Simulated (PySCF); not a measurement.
**C5H5NOS (SMILES C=Nc1ccc(O)s1): density, localisation and related maps**

```xyz
13

C     2.7632    0.6713    0.1968
N     2.0059   -0.2359   -0.2532
C     0.6732   -0.2294   -0.1719
C    -0.1602   -1.2114   -0.6329
C    -1.5264   -0.9685   -0.4188
C    -1.7558    0.2196    0.2134
O    -2.9608    0.7088    0.5471
S    -0.2979    1.0830    0.5718
H     2.3996    1.5674    0.7052
H     3.8269    0.5539    0.0705
H     0.2225   -2.0916   -1.1162
H    -2.3179   -1.6321   -0.7120
H    -2.8766    1.5654    0.9826
```

Geometry: GFN2-xTB.

Level of theory: PBE0/pcSseg-1, SCF density, gas phase, non-relativistic (PySCF).

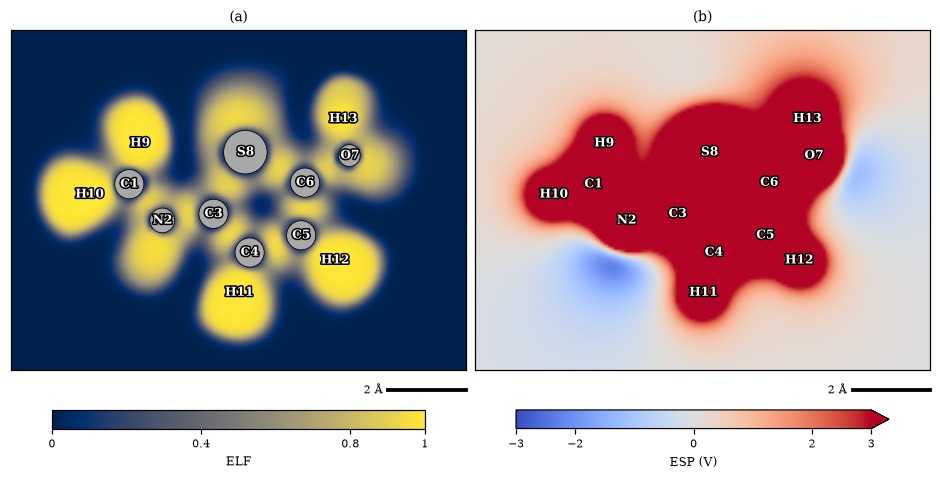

Figure 1. (a) electron localisation function; (b) molecular electrostatic potential on the molecular plane. Grey discs cover the atomic cores in the ELF map.

Q: What do the fields say about this system?

A: Atoms in the plane: C, N, O, S and H.
C–N (1.26 Å): the ELF peaks at about 0.90 between the atoms; a short, multiple covalent bond.
C–O (1.34 Å): the ELF peaks at about 0.90 between the atoms: a shared but strongly polarised pair.
C–C (1.37 Å): the ELF peaks at about 0.95 between the atoms: localised, covalent bonding.
C–S (1.73 Å): the ELF peaks at about 0.90 between the atoms; localised, covalent bonding.
O–H (0.96 Å): the ELF climbs to about 1 towards the hydrogen, as it does in any bond to H; a covalent bond by its length.
The ELF also peaks beside N2, O7 and S8, away from the bonds: lone-pair regions.
In this plane, outside the dense part of the molecule, the potential is most negative (−2.2 V) near N2.

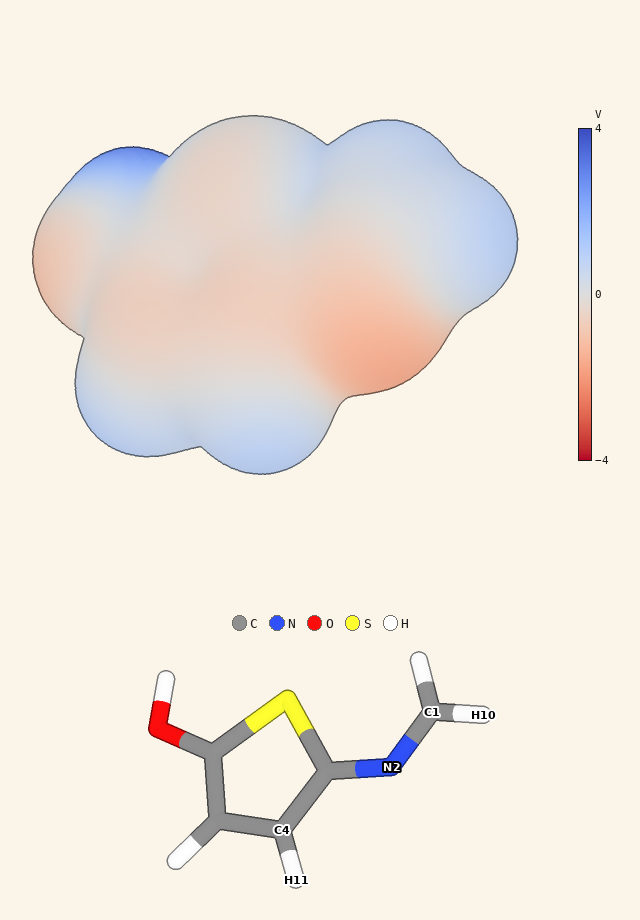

Figure 2. The electrostatic potential painted on the density surface at 0.002 e/bohr³, seen at a tilt; red is negative and blue positive. The bare structure is drawn below in the same view.

Q: Where is the surface potential most negative and most positive?

A: The most negative region (about −1.5 V) lies over N2, the most positive (about +3.0 V) over H13. N2 is a likely acceptor of a hydrogen bond.

Q: How polar is the molecule by this calculation?

A: Its dipole moment is 1.95 D.

Run time: the PBE0/pcSseg-1 NMR shielding run behind this (13 atoms in its input) took 22 s of wall time on one thread of Arm Neoverse V2, with a peak memory of 0.74 GiB. The host was shared, so the time is rough.
